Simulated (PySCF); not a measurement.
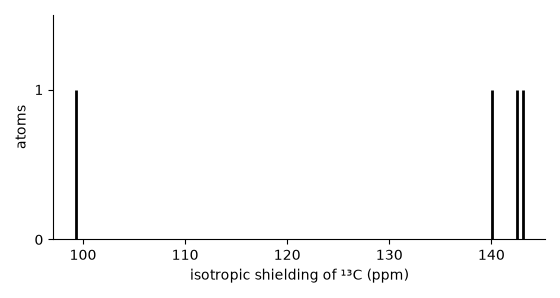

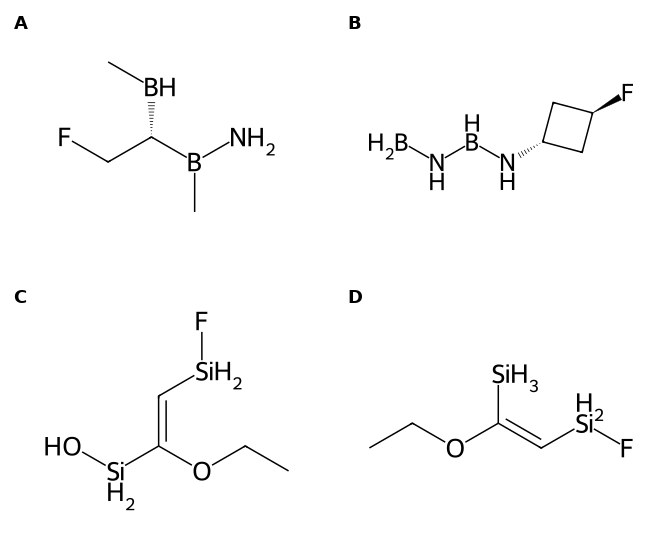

The sticks are computed shieldings of one of the molecules, for one fixed geometry (GFN2-xTB) with near-equal lines merged to their mean. Low shielding means a high chemical shift. Method: GIAO PBE0/pcSseg-1 NMR shielding, non-relativistic, gas phase (PySCF 2.14.0).

**Which molecule gives this pattern?**

B, `BNBN[C@H]1C[C@H](F)C1`. Its 4 C atoms give lines at 99.3, 140.1, 142.5, 143.1 ppm.

The geometry is semi-empirical. Around B, Si such bond lengths and angles can be off by a tenth of an ångström or more and by several degrees, and values that hang on the shape move with them.

Run times: 4 timed runs behind this (PBE0/pcSseg-1 NMR shielding; inputs of 19 to 20 atoms) needed 30 to 44 s of wall time each, on one thread of Arm Neoverse V1 or Arm Neoverse V2. The hosts were shared with other jobs, which can slow a run.
